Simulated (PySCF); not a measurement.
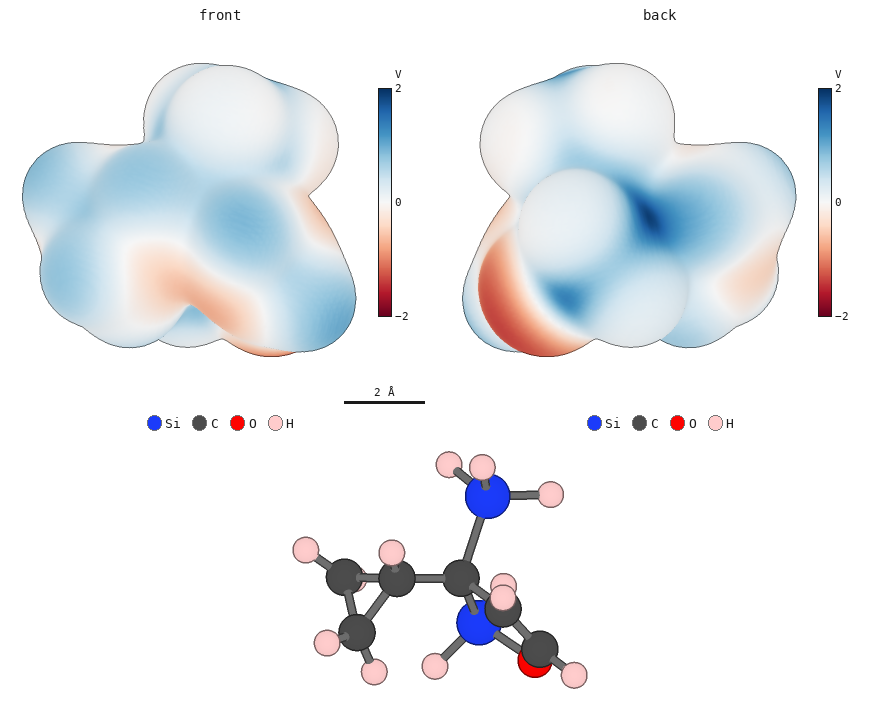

Figure. C₆H₁₂OSi₂. The electrostatic potential painted on the density surface at 0.002 e/bohr³, seen from the front and from behind; the colour scale runs from red (negative) to blue (positive). The bare structure is drawn below in the same view.

Geometry: GFN2-xTB.

Level of theory: PBE0/pcSseg-1, SCF density, gas phase, non-relativistic in PySCF.

Input file:

```
{"job": {"kind": "nmr", "xc": "PBE0", "basis": "pcSseg-1"}, "charge": 0, "multiplicity": 1}
Si     0.141128     1.840970    -1.179257
C      0.257132     0.311461    -0.025336
C     -0.966741     0.285760     0.862685
C     -2.204676    -0.448168     0.454026
C     -1.384536    -0.947359     1.605982
C      1.513461     0.477589     0.782686
C      2.493922    -0.362833     0.496677
O      2.263076    -1.314534    -0.460104
Si     0.713123    -1.271085    -1.017161
H      1.348345     1.939899    -1.998625
H      0.020193     3.047454    -0.354892
H     -1.051437     1.708569    -2.018625
H     -1.123700     1.220912     1.393543
H     -3.166819    -0.003953     0.661413
H     -2.173992    -1.009736    -0.467944
H     -0.807408    -1.849217     1.471825
H     -1.781267    -0.834915     2.604482
H      1.595604     1.245934     1.532188
H      3.480872    -0.400948     0.928141
H      0.755278    -1.087115    -2.464087
H      0.069522    -2.531742    -0.653386
```

Launched as:

```sh
OMP_NUM_THREADS=1 python probes_run.py task.json out
```

Where is the surface potential most negative and most positive?

The most negative region (about −1.3 V) lies over O8, the most positive (about +1.7 V) over Si9. O8 is a likely acceptor of a hydrogen bond.

How polar is the molecule by this calculation?

Its dipole moment is 1.32 D.

The PBE0/pcSseg-1 NMR shielding run behind this (21 atoms in its input) needed 2 min (wall time) on one thread of Arm Neoverse N1, with a peak memory of 1 GiB. The host was shared with other jobs.
